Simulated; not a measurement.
# C2H10B2Si: molecular dynamics

The plan is to follow the molecule's vibrations and see whether its bonds hold. The start is relaxed first. Runs: 150 steps of 0.25 fs at constant energy, with velocities drawn for 1000 K; 150 steps of 0.5 fs under a Nosé-Hoover thermostat at 1000 K. SMILES of the start: BC(C)B[SiH3].

Program: an electronic-structure code. Level of theory: RKS PBE0-D4/STO-3G. These are calculated values, not measurements.

**1. The starting structure**

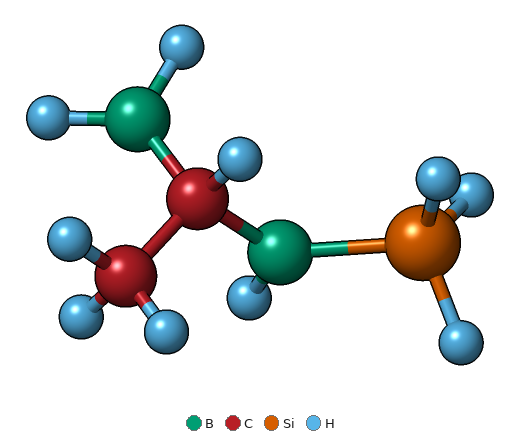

Start, viewed from a chosen angle; boron teal, carbon red, silicon orange, hydrogen blue.

Coordinates:

```xyz
15

B    -1.2807    1.0601    1.0423
C    -0.0340    0.2726    0.6163
C     0.3164   -0.7356    1.6864
B    -0.2307   -0.4537   -0.7745
Si    0.7524   -0.0540   -2.3652
H    -1.8802    0.9135    2.0544
H    -1.7015    1.9685    0.3303
H     0.8469    1.0097    0.4841
H     1.2719   -1.2714    1.4462
H    -0.4675   -1.4699    1.8923
H     0.5514   -0.2128    2.6783
H    -1.1364   -1.2735   -0.8310
H     1.6940    1.0137   -2.0346
H     1.4151   -1.2492   -2.7892
H    -0.1387    0.4312   -3.4065
```

**2. Relaxing the start**

The input, input.yaml:

```yaml
crystal:
  periodic: [false, false, false]
  atoms:
    - { symbol: B, position_ang: [-1.2807, 1.0601, 1.0423] }
    - { symbol: C, position_ang: [-0.034, 0.2726, 0.6163] }
    - { symbol: C, position_ang: [0.3164, -0.7356, 1.6864] }
    - { symbol: B, position_ang: [-0.2307, -0.4537, -0.7745] }
    - { symbol: Si, position_ang: [0.7524, -0.054, -2.3652] }
    - { symbol: H, position_ang: [-1.8802, 0.9135, 2.0544] }
    - { symbol: H, position_ang: [-1.7015, 1.9685, 0.3303] }
    - { symbol: H, position_ang: [0.8469, 1.0097, 0.4841] }
    - { symbol: H, position_ang: [1.2719, -1.2714, 1.4462] }
    - { symbol: H, position_ang: [-0.4675, -1.4699, 1.8923] }
    - { symbol: H, position_ang: [0.5514, -0.2128, 2.6783] }
    - { symbol: H, position_ang: [-1.1364, -1.2735, -0.831] }
    - { symbol: H, position_ang: [1.694, 1.0137, -2.0346] }
    - { symbol: H, position_ang: [1.4151, -1.2492, -2.7892] }
    - { symbol: H, position_ang: [-0.1387, 0.4312, -3.4065] }
basis:
  gaussian: { orbitals: STO-3G }
hamiltonian:
  xc: pbe0
  dispersion: d4
relax:
  f_tol: 0.02
  max_steps: 40
scf:
  lower_state_search: "off"
output:
  orbitals: {}
```

Launch:

```bash
$ dft run input.yaml --threads 1 --pin off --max-ram 2048MiB --backend cpu --events-out ev --progress --plain --runs-dir out
```

The log of the run (excerpt; [...] marks lines left out):

```text
Warning: RAYON_NUM_THREADS=1 ignored (pool sized by the plan → 1); use --threads N
[...]
Functional definition: PBE0
[...]
560 factors; integrals over basis functions are off by at most 3.3e-5 eV
[...]
mean field -11324.43594679 eV, -416.1653450663 hartree, gradient 4.6e-6 eV, S^2 0.000000; 0 other end points of the search recorded, 0 dependent functions left out
[...]
reference -11324.43596655 eV, -416.1653457925 hartree; 23, 23 occupied and 16, 16 virtual orbitals, 560 factors
relax step   1: F+E_penalty+E_count = -11324.69480762 eV  Δ(F+E_penalty+E_count) = +0.000e0 eV  max|allowed force component| = 2.677e0 eV/Å  Δτ_max = 0.0000 Å  (12 SCF iters, accepted)
[...]
relax step   3: F+E_penalty+E_count = -11325.11267980 eV  Δ(F+E_penalty+E_count) = -6.493e-2 eV  max|allowed force component| = 3.084e-1 eV/Å  Δτ_max = 0.0709 Å  (16 SCF iters, accepted)
[...]
relax step   5: F+E_penalty+E_count = -11325.16739728 eV  Δ(F+E_penalty+E_count) = -2.050e-2 eV  max|allowed force component| = 2.804e-1 eV/Å  Δτ_max = 0.2000 Å  (16 SCF iters, accepted)
[...]
relax step   7: F+E_penalty+E_count = -11325.18149750 eV  Δ(F+E_penalty+E_count) = -6.875e-3 eV  max|allowed force component| = 6.865e-2 eV/Å  Δτ_max = 0.1030 Å  (17 SCF iters, accepted)
[...]
relax step   9: F+E_penalty+E_count = -11325.18425855 eV  Δ(F+E_penalty+E_count) = +6.671e-4 eV  max|allowed force component| = 3.136e-1 eV/Å  Δτ_max = 0.1487 Å  (16 SCF iters, rejected (line search))
[...]
relax step  10: F+E_penalty+E_count = -11325.18981602 eV  Δ(F+E_penalty+E_count) = -4.890e-3 eV  max|allowed force component| = 1.101e-1 eV/Å  Δτ_max = 0.0719 Å  (16 SCF iters, accepted)
[...]
561 factors; integrals over basis functions are off by at most 6.3e-5 eV
```

**3. The log goes on: start relaxed**

The log, continued (excerpt; [...] marks lines left out):

```text
mean field -11324.93234497 eV, -416.1835873628 hartree, gradient 1.8e-6 eV, S^2 0.000000; 0 other end points of the search recorded, 0 dependent functions left out
[...]
reference -11324.93236474 eV, -416.1835880893 hartree; 23, 23 occupied and 16, 16 virtual orbitals, 561 factors
relax step  11: F+E_penalty+E_count = -11325.19261021 eV  Δ(F+E_penalty+E_count) = -2.794e-3 eV  max|allowed force component| = 2.401e-1 eV/Å  Δτ_max = 0.0957 Å  (16 SCF iters, accepted)
[...]
relax step  17: F+E_penalty+E_count = -11325.20326844 eV  Δ(F+E_penalty+E_count) = -2.094e-4 eV  max|allowed force component| = 2.201e-2 eV/Å  Δτ_max = 0.0376 Å  (17 SCF iters, accepted)
[...]
relax step  18: F+E_penalty+E_count = -11325.20335073 eV  Δ(F+E_penalty+E_count) = -8.229e-5 eV  max|allowed force component| = 9.173e-3 eV/Å  Δτ_max = 0.0033 Å  (12 SCF iters, accepted)
[...]
Atom 7 at     1.071862     0.716874     0.648779 Å, force     0.003745    -0.000912     0.000294 eV/Å
Atom 8 at     1.032637    -1.511969     1.926814 Å, force    -0.000866     0.003108     0.000898 eV/Å
Atom 9 at    -0.736366    -1.404227     2.038088 Å, force     0.000974     0.001291     0.000405 eV/Å
Atom 10 at     0.281200    -0.225195     2.892841 Å, force    -0.000540     0.000370    -0.001902 eV/Å
Atom 11 at    -0.398544    -1.741211    -0.632378 Å, force    -0.000903    -0.002141    -0.001934 eV/Å
Atom 12 at     1.141939     1.447516    -2.249907 Å, force     0.000547     0.000831     0.000445 eV/Å
Atom 13 at     1.367235    -0.708092    -3.126339 Å, force    -0.000582     0.003352    -0.000645 eV/Å
Atom 14 at    -0.706911     0.348405    -3.164449 Å, force    -0.000911     0.003283    -0.001780 eV/Å
Dipole moment:     0.104629    -0.011116     0.081487 e Å
Checks for a lower state left out: stability, starts, cluster_reference, orbital_swaps, neighbouring_geometries, increment
```

Wall time 72 s (1 thread of Arm Neoverse N1, shared host); peak memory 0.12 GiB.

The steps of the relaxation:

```csv
step,energy from step 1 (eV),largest force component (eV/Å)
1,0.0000,2.6772
2,-0.3529,0.7457
3,-0.4179,0.3084
4,-0.4521,0.3705
5,-0.4726,0.2804
6,-0.4798,0.1777
7,-0.4867,0.0686
8,-0.4901,0.1322
9x,-0.4895,0.3136
10,-0.4950,0.1101
11,-0.4978,0.2401
12,-0.5022,0.2140
13x,-0.4938,0.6349
14,-0.5069,0.0722
15,-0.5077,0.0617
16,-0.5083,0.0315
17,-0.5085,0.0220
18,-0.5085,0.0092
```

Step 1 is the start. 2 steps were tried and not accepted (9, 13; marked x where the table lists them).

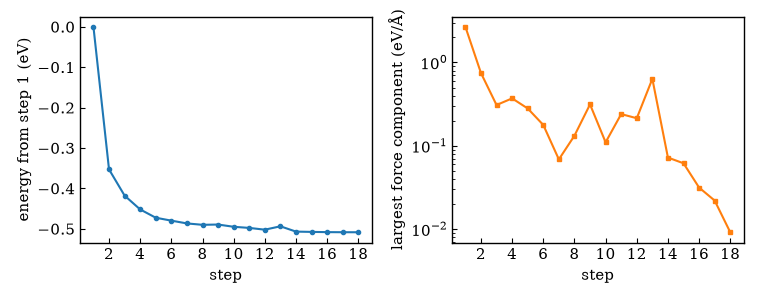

How energy and force went from step to step.

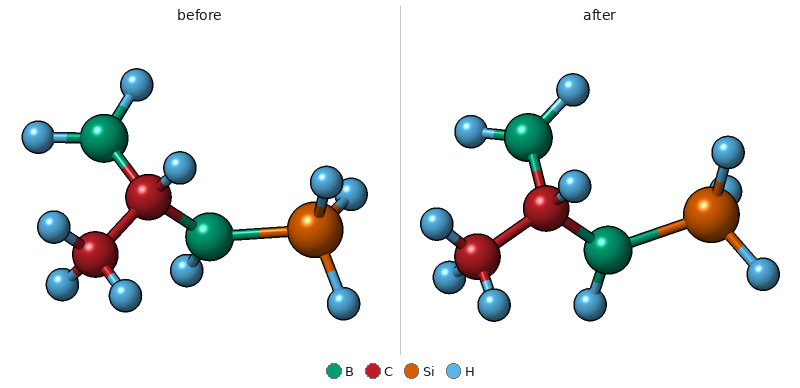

The structure before (left) and after (right), drawn at the same scale.

After: Bond lengths: B1–C2 1.563 Å, C2–C3 1.550 Å, C2–B4 1.571 Å, B4–Si5 1.961 Å, B1–H6 1.174 Å, B1–H7 1.174 Å, C2–H8 1.108 Å, C3–H9 1.098 Å, C3–H10 1.097 Å, C3–H11 1.098 Å, B4–H12 1.175 Å, Si5–H13 1.443 Å, Si5–H14 1.445 Å, Si5–H15 1.446 Å. Angles (14 of 24 angles, heavy atoms first): B1–C2–C3 115.1°, B1–C2–B4 104.0°, C3–C2–B4 115.2°, C2–B4–Si5 123.6°, B1–C2–H8 104.4°, C3–C2–H8 111.2°, B4–C2–H8 105.9°, C2–B1–H6 120.9°, C2–B1–H7 120.0°, C2–C3–H9 111.1°, C2–C3–H10 110.5°, C2–C3–H11 111.2°, C2–B4–H12 117.2°, Si5–B4–H12 119.2°.

**4. Run 1**

150 steps of 0.25 fs at constant energy, with velocities drawn for 1000 K, from the relaxed start.

The input, input.yaml:

```yaml
crystal:
  periodic: [false, false, false]
  atoms:
    - { symbol: B, position_ang: [-1.013322, 1.144231, 0.692932] }
    - { symbol: C, position_ang: [0.151812, 0.102987, 0.720952] }
    - { symbol: C, position_ang: [0.185789, -0.814025, 1.970609] }
    - { symbol: B, position_ang: [0.026661, -0.645624, -0.654016] }
    - { symbol: Si, position_ang: [0.492442, 0.16526, -2.37801] }
    - { symbol: H, position_ang: [-1.947549, 1.021372, 1.392468] }
    - { symbol: H, position_ang: [-0.970485, 2.052896, -0.048784] }
    - { symbol: H, position_ang: [1.071862, 0.716874, 0.648779] }
    - { symbol: H, position_ang: [1.032637, -1.511969, 1.926814] }
    - { symbol: H, position_ang: [-0.736366, -1.404227, 2.038088] }
    - { symbol: H, position_ang: [0.2812, -0.225195, 2.892841] }
    - { symbol: H, position_ang: [-0.398544, -1.741211, -0.632378] }
    - { symbol: H, position_ang: [1.141939, 1.447516, -2.249907] }
    - { symbol: H, position_ang: [1.367235, -0.708092, -3.126339] }
    - { symbol: H, position_ang: [-0.706911, 0.348405, -3.164449] }
basis:
  gaussian: { orbitals: STO-3G }
hamiltonian:
  xc: pbe0
  dispersion: d4
md:
  timestep: 0.25
  n_steps: 150
  ensemble: nve
  temperature: 1000.0
  initial_velocities: maxwell_boltzmann
  seed: 333216
scf:
  lower_state_search: "off"
```

Launch:

```bash
$ dft run input.yaml --threads 1 --pin off --max-ram 2048MiB --backend cpu --events-out ev --progress --plain --runs-dir out
```

The log of the run (excerpt; [...] marks lines left out):

```text
Warning: RAYON_NUM_THREADS=1 ignored (pool sized by the plan → 1); use --threads N
[...]
[... 1 set-up line as earlier in the session ...]
[...]
563 factors; integrals over basis functions are off by at most 2.2e-5 eV
[...]
mean field -11324.94141038 eV, -416.1839205104 hartree, gradient 2.7e-6 eV, S^2 0.000000; 0 other end points of the search recorded, 0 dependent functions left out
[...]
reference -11324.94142995 eV, -416.1839212296 hartree; 23, 23 occupied and 16, 16 virtual orbitals, 563 factors
md step     0: t =     0.00 fs  T =  1000.0 K  F+E_penalty+E_count = -11325.20337270 eV  E_kin = 1.680380 eV  conserved = -11323.52299271 eV  (12 SCF iters)
[...]
md step    18: t =     4.50 fs  T =   551.1 K  F+E_penalty+E_count = -11324.44800986 eV  E_kin = 0.926001 eV  conserved = -11323.52200890 eV  (18 SCF iters, 3 dispersion substeps)
[...]
md step    36: t =     9.00 fs  T =   438.4 K  F+E_penalty+E_count = -11324.25807552 eV  E_kin = 0.736649 eV  conserved = -11323.52142619 eV  (12 SCF iters, 3 dispersion substeps)
[...]
md step    54: t =    13.50 fs  T =   704.7 K  F+E_penalty+E_count = -11324.70649477 eV  E_kin = 1.184222 eV  conserved = -11323.52227252 eV  (18 SCF iters, 3 dispersion substeps)
[...]
md step    72: t =    18.00 fs  T =   495.3 K  F+E_penalty+E_count = -11324.35334224 eV  E_kin = 0.832228 eV  conserved = -11323.52111381 eV  (12 SCF iters, 3 dispersion substeps)
md step    73: t =    18.25 fs  T =   514.1 K  F+E_penalty+E_count = -11324.38528066 eV  E_kin = 0.863966 eV  conserved = -11323.52131448 eV  (12 SCF iters, 3 dispersion substeps)
md step    74: t =    18.50 fs  T =   533.5 K  F+E_penalty+E_count = -11324.41796883 eV  E_kin = 0.896432 eV  conserved = -11323.52153667 eV  (12 SCF iters, 3 dispersion substeps)
```

**5. The log goes on: dynamics from the start**

Output, continued (excerpt; [...] marks lines left out):

```text
md step    75: t =    18.75 fs  T =   551.2 K  F+E_penalty+E_count = -11324.44798419 eV  E_kin = 0.926215 eV  conserved = -11323.52176900 eV  (18 SCF iters, 3 dispersion substeps)
[...]
md step    94: t =    23.50 fs  T =   526.8 K  F+E_penalty+E_count = -11324.40747889 eV  E_kin = 0.885256 eV  conserved = -11323.52222270 eV  (18 SCF iters, 3 dispersion substeps)
[...]
md step   113: t =    28.25 fs  T =   525.5 K  F+E_penalty+E_count = -11324.40439879 eV  E_kin = 0.882982 eV  conserved = -11323.52141712 eV  (12 SCF iters, 3 dispersion substeps)
[...]
md step   132: t =    33.00 fs  T =   505.5 K  F+E_penalty+E_count = -11324.37152388 eV  E_kin = 0.849355 eV  conserved = -11323.52216911 eV  (19 SCF iters, 3 dispersion substeps)
[...]
Atom 7 at     1.044021     0.742337     0.642132 Å, force     0.500110     0.076223     1.076448 eV/Å
Atom 8 at     1.070767    -0.926260     2.672652 Å, force    -2.532310     0.422864    -1.392378 eV/Å
Atom 9 at    -0.177538    -1.853298     1.691208 Å, force     0.178689     0.219214     0.484847 eV/Å
Atom 10 at    -0.796589    -0.600756     2.804603 Å, force     1.291590     0.406156    -1.180759 eV/Å
Atom 11 at    -0.031873    -1.688765    -0.578069 Å, force     0.056140    -0.432681    -0.378433 eV/Å
Atom 12 at     1.225230     1.355580    -2.421636 Å, force     0.185328     0.471596    -0.481879 eV/Å
Atom 13 at     1.041260    -0.876487    -3.277888 Å, force     0.371015     0.246944     0.091440 eV/Å
Atom 14 at    -0.830356     0.330303    -3.130662 Å, force    -0.289989     0.454044     0.124547 eV/Å
Dipole moment:     0.094488     0.069727     0.070908 e Å
Checks for a lower state left out: stability, starts, cluster_reference, orbital_swaps, neighbouring_geometries, increment
```

Wall time 8.5 min (1 thread of Arm Neoverse N1, shared host); peak memory 0.091 GiB.

**6. Frames and traces**

The trajectory, every 8 steps (energies from step 0):

```
time (fs)  T (K)  potential energy change (meV/atom)  total energy change (meV/atom)
      0.0   1000                                 0.0                            0.00
      2.0    679                                36.1                            0.17
      4.0    581                                47.1                            0.06
      6.0    373                                70.4                            0.13
      8.0    318                                76.5                            0.15
     10.0    554                                50.1                            0.05
     12.0    579                                47.3                            0.15
     14.0    714                                32.1                            0.04
     16.0    515                                54.5                            0.14
     18.0    495                                56.7                            0.13
     20.0    550                                50.4                            0.04
     22.0    361                                71.8                            0.19
     24.0    562                                49.1                            0.04
     26.0    478                                58.6                            0.13
     28.0    508                                55.3                            0.12
     30.0    565                                48.8                            0.06
     32.0    473                                59.1                            0.12
     34.0    461                                60.4                            0.08
     36.0    355                                72.4                            0.14
     37.5    442                                62.6                            0.11
```

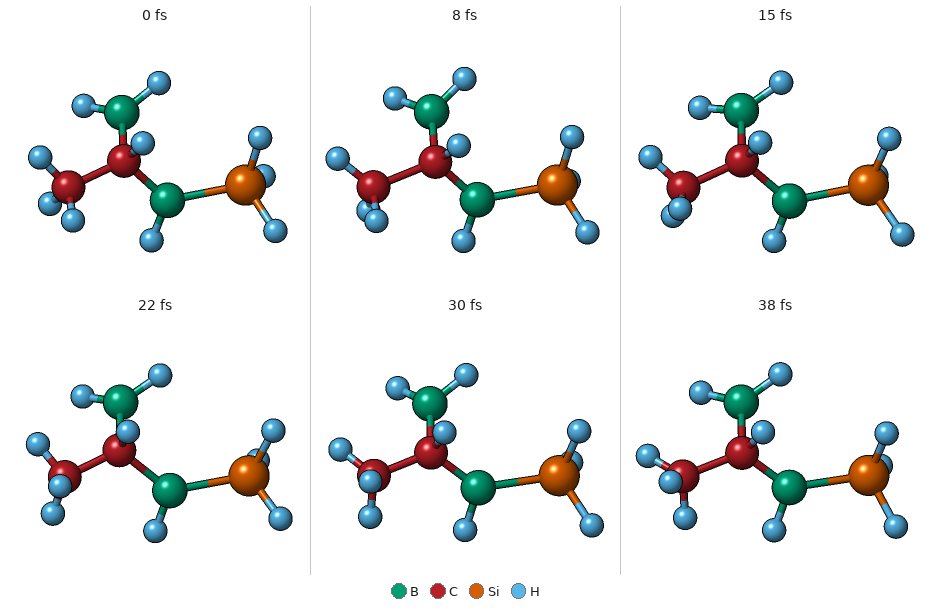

The system at six times, viewed from a chosen angle. Sticks join atoms within a bonding distance in each frame.

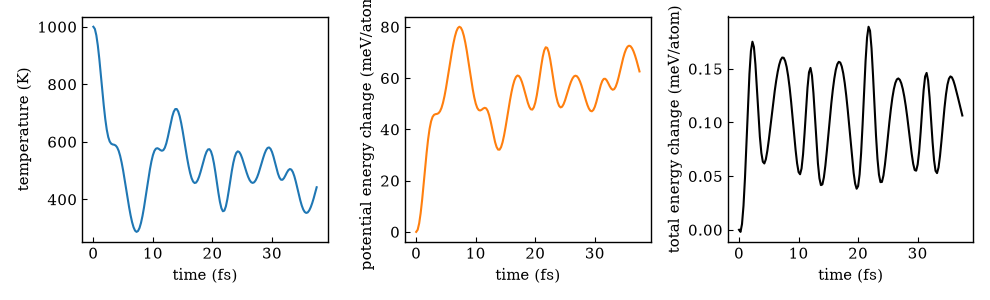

Time series of the run, each on its own scale.

**7. Snapshots as a file**

Positions (Å) and forces (eV/Å):

```xyz
15
time_fs=5.2 T=469 dE=0.8930
B    -1.014    1.152    0.702   -0.560    1.044   -0.227
C     0.171    0.089    0.685   -0.171    0.914    3.485
C     0.172   -0.830    2.066    1.444   -0.998   -2.717
B     0.050   -0.631   -0.633   -0.226   -0.942   -2.203
Si    0.497    0.176   -2.410   -0.577   -1.686   -0.189
H    -2.000    1.203    1.356    0.499   -1.165    0.490
H    -1.107    2.127    0.035    1.019   -0.451   -0.448
H     1.089    0.692    0.501   -0.065    0.151    0.767
H     1.091   -1.538    2.065   -1.454    1.624    0.122
H    -0.674   -1.501    1.840   -0.123    0.122    0.933
H     0.087   -0.328    3.062   -0.076   -0.002   -1.024
H    -0.378   -1.722   -0.671   -0.008   -0.143    0.130
H     1.129    1.465   -2.267    0.031    0.018   -0.346
H     1.264   -0.796   -3.258   -0.281    1.048    0.897
H    -0.785    0.224   -3.132    0.548    0.463    0.331
15
time_fs=10.8 T=578 dE=0.7104
B    -1.023    1.178    0.709    0.957   -0.606    0.186
C     0.184    0.091    0.719   -0.998    0.333    1.940
C     0.163   -0.849    2.104   -2.945    1.121   -4.025
B     0.069   -0.637   -0.660    0.062   -0.224   -0.427
Si    0.496    0.175   -2.440   -0.980    0.367    2.257
H    -1.946    1.116    1.436    0.129   -0.335    0.031
H    -1.014    2.116    0.002    0.240   -0.131   -0.216
H     1.096    0.705    0.545    0.009    0.035    0.800
H     1.052   -1.383    2.219    2.353   -1.110    0.242
H    -0.634   -1.587    1.844    0.540    0.289    0.577
H    -0.120   -0.386    3.043    0.019    0.843    0.153
H    -0.357   -1.736   -0.679    0.041    0.025    0.026
H     1.120    1.479   -2.372   -0.032   -0.133   -0.207
H     1.161   -0.721   -3.256    1.307   -1.008   -0.930
H    -0.786    0.215   -3.045   -0.701    0.534   -0.409
15
time_fs=16.0 T=515 dE=0.8172
B    -1.011    1.191    0.719    1.592   -1.672    0.420
C     0.177    0.102    0.794   -0.647   -0.701   -1.413
C     0.132   -0.853    2.069    2.471    1.099    1.429
B     0.090   -0.648   -0.696    0.542    1.049    1.913
Si    0.486    0.173   -2.455   -0.364   -1.290   -1.118
H    -1.849    0.940    1.517   -0.339    0.907   -0.618
H    -0.862    2.063   -0.075   -0.677   -0.128    0.521
H     1.102    0.722    0.784   -0.104   -0.252   -0.029
H     1.219   -1.257    2.401   -3.104    1.072   -1.160
H    -0.554   -1.682    1.962   -0.174   -0.800   -0.584
H    -0.296   -0.288    2.951    0.789   -0.357   -0.817
H    -0.328   -1.748   -0.678   -0.013    0.016   -0.076
H     1.109    1.469   -2.523    0.109    0.065    0.253
H     1.282   -0.767   -3.361   -1.024    1.103    1.127
H    -0.878    0.333   -3.028    0.943   -0.112    0.153
15
time_fs=21.5 T=369 dE=1.0623
B    -0.960    1.163    0.740    0.146   -0.774    0.043
C     0.158    0.097    0.841    0.848   -1.057   -3.173
C     0.111   -0.837    2.040   -4.353   -0.628   -0.997
B     0.124   -0.634   -0.689    0.404    1.041    1.885
Si    0.472    0.163   -2.474   -0.254    1.872    1.786
H    -1.851    0.976    1.467   -0.574    0.622   -0.056
H    -0.857    2.005   -0.061   -0.290    0.344    0.093
H     1.085    0.687    1.018   -0.019    0.048   -1.027
H     1.033   -1.023    2.395    4.629   -1.069    1.372
H    -0.415   -1.831    1.971    0.239    1.348   -0.367
H    -0.348   -0.221    2.777   -0.965    0.026    1.590
H    -0.296   -1.744   -0.693    0.117    0.262    0.080
H     1.119    1.457   -2.609    0.026   -0.184    0.579
H     1.238   -0.643   -3.283    0.803   -1.560   -1.278
H    -0.812    0.438   -3.007   -0.759   -0.289   -0.530
15
time_fs=26.8 T=457 dE=0.9144
B    -0.914    1.120    0.763   -2.908    2.312   -0.887
C     0.154    0.069    0.820    1.163   -0.594   -1.512
C     0.067   -0.824    2.030    3.430    0.818    3.782
B     0.167   -0.596   -0.638   -0.126    0.446   -0.260
Si    0.459    0.164   -2.483    0.408   -0.518   -0.110
H    -1.945    1.167    1.371    0.845   -0.616    0.186
H    -0.914    2.015   -0.011    0.665   -0.204    0.045
H     1.069    0.667    0.995    0.147    0.343   -0.848
H     1.198   -0.904    2.454   -3.329   -0.218   -0.937
H    -0.296   -1.824    1.869   -0.581   -0.726   -0.153
H    -0.516   -0.264    2.832    0.591   -1.328   -0.832
H    -0.242   -1.694   -0.687    0.043   -0.212    0.227
H     1.146    1.419   -2.553    0.213    0.257    0.208
H     1.258   -0.755   -3.370   -0.982    0.675    0.894
H    -0.850    0.455   -3.083    0.421   -0.432    0.196
15
time_fs=32.2 T=483 dE=0.8705
B    -0.925    1.124    0.763    0.100    1.214   -1.602
C     0.175    0.034    0.770   -0.173    2.490    2.611
C     0.058   -0.814    2.068   -2.011   -1.935   -3.413
B     0.206   -0.550   -0.596   -1.085   -2.048   -3.188
Si    0.447    0.164   -2.489    0.203    0.674    1.956
H    -1.904    1.217    1.357   -0.478   -0.708    0.932
H    -0.818    2.020    0.025    0.332    0.210   -0.277
H     1.070    0.716    0.760   -0.262   -0.193    0.471
H     0.999   -0.876    2.453    3.523   -0.483    1.980
H    -0.259   -1.828    1.754    0.303    0.233    0.310
H    -0.645   -0.528    2.819   -0.736    1.113    0.637
H    -0.162   -1.673   -0.626    0.236   -0.032   -0.038
H     1.209    1.411   -2.442   -0.275   -0.351   -0.368
H     1.108   -0.787   -3.317    0.448   -0.353   -0.187
H    -0.828    0.373   -3.131   -0.124    0.167    0.175
15
time_fs=37.5 T=442 dE=0.9391
B    -0.944    1.160    0.732    0.705   -0.106    0.220
C     0.191    0.048    0.768   -1.434    2.013    1.634
C     0.049   -0.835    2.076    2.077   -1.362    0.559
B     0.219   -0.549   -0.624   -0.943   -1.571   -1.236
Si    0.438    0.168   -2.478    0.010   -1.009    1.210
H    -1.878    1.090    1.503    0.725    0.286   -1.058
H    -0.662    2.061    0.008   -0.901   -0.115    0.328
H     1.044    0.742    0.642    0.500    0.076    1.076
H     1.071   -0.926    2.673   -2.532    0.423   -1.392
H    -0.177   -1.853    1.691    0.179    0.219    0.485
H    -0.797   -0.601    2.805    1.292    0.406   -1.181
H    -0.032   -1.689   -0.578    0.056   -0.433   -0.378
H     1.225    1.356   -2.422    0.185    0.472   -0.482
H     1.041   -0.876   -3.278    0.371    0.247    0.091
H    -0.830    0.330   -3.131   -0.290    0.454    0.124
```

On run 1: The temperature starts at 1000 K and averages 479 K in the second half, where it ranges from 353 to 580 K. About half is expected from a start at a minimum: kinetic energy passes into potential energy until both shares match. The total energy strays from its start by at most 0.19 meV/atom, 0.3 % of the mean kinetic energy, which is good for a step of 0.25 fs. The bonds all hold.

(Continued in part 2 of 2.)
